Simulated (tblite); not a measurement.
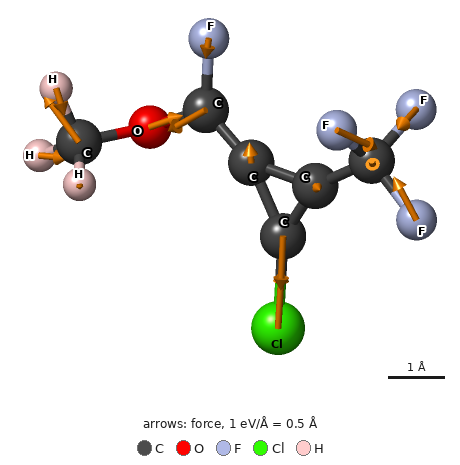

Starting geometry of C₆H₃ClF₄O with the computed forces as orange arrows. The picture is a ball-and-stick view, seen at a tilt.

Theory: GFN2-xTB geometry optimisation, gas phase (tblite). 

Q: Is this structure relaxed? If not, where do the atoms go?

A: It isn't relaxed: the largest force vector, on the Cl atom, is 2.29 eV/Å. The final displacements have little in common with the starting forces (cosine between the two patterns 0.16). The largest move after the best rigid fit is that of an H atom, 0.67 Å. By element the largest moves are H 0.67 Å, F 0.57 Å, Cl 0.44 Å, C 0.42 Å, O 0.40 Å. Among the contacts that change: C–Cl 1.763 → 1.648 Å, C–O 1.410 → 1.343 Å, C–H 1.140 → 1.092 Å, C–F 1.384 → 1.341 Å. Among the angles between lasting bonds that change: O–C–C 118.9° → 125.3°, H–C–H 103.4° → 109.8°, F–C–F 112.3° → 106.9°. Among other motions, torsion angles change about C–O by about 35°. After 99 geometry steps the energy has fallen by 14.8 kcal/mol. Cost: 0.7 s on 1 thread of Arm Neoverse V2, on a shared host.
